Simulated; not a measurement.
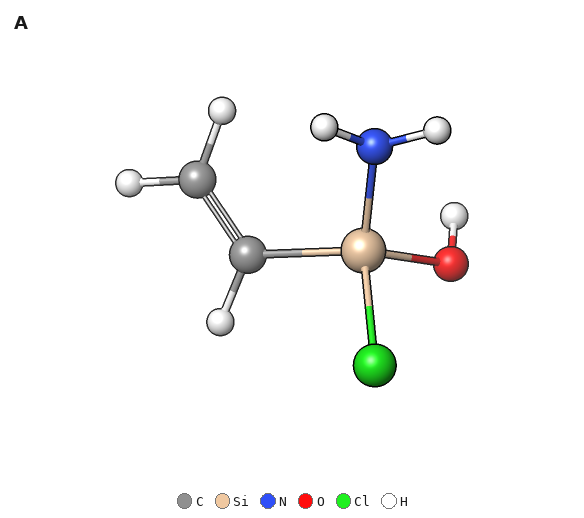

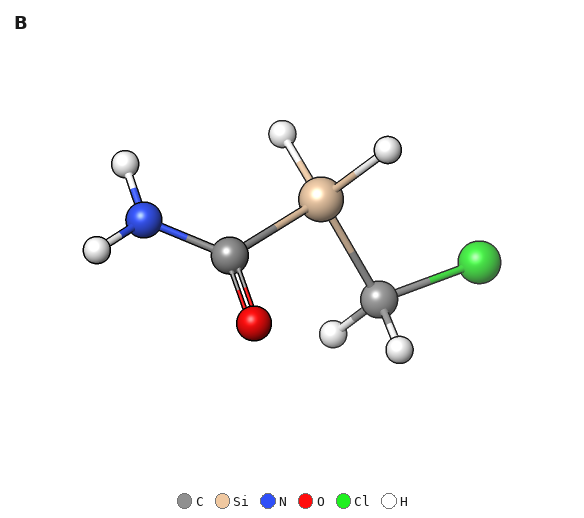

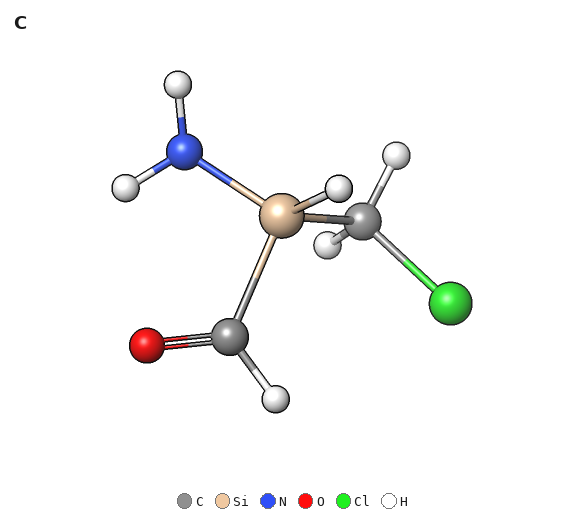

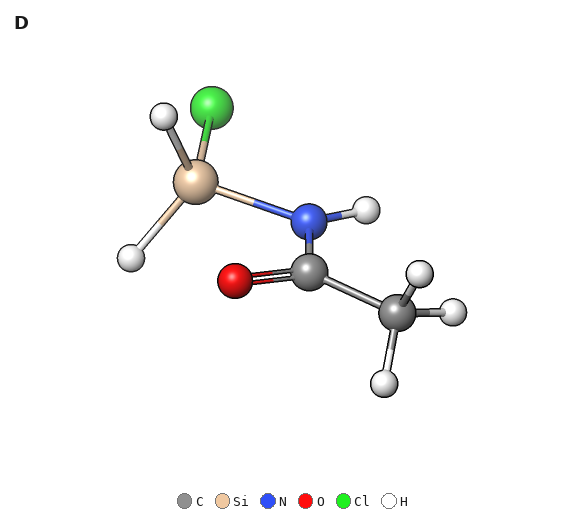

4 stationary structures of one formula. Geometries: PBE-D4/def2-SVP. Electronic energies: PBE-D4/def2-SVP, without zero-point energy. No frequency run is at hand to confirm each as a minimum. Each is one conformer, not always the lowest.

### Are they conformers, stereoisomers or constitutional isomers?

They are constitutional isomers of C2H6ClNOSi: A `C=C[Si@](N)(O)Cl`, B `NC(=O)[SiH2]CCl`, C `N[Si@@H](C=O)CCl`, D `CC(=O)N[SiH2]Cl`.

### Rank them by energy, lowest first.

A is lowest; D lies 7.4 kcal/mol above it, B lies 58.1 kcal/mol above it, C lies 64.2 kcal/mol above it.

Time and hardware: 4 timed runs behind this (inputs of 12 atoms) needed 29 to 54 s of wall time each, on 2 threads of AMD EPYC 7R13. The hosts were shared with other jobs. The program was a development build.
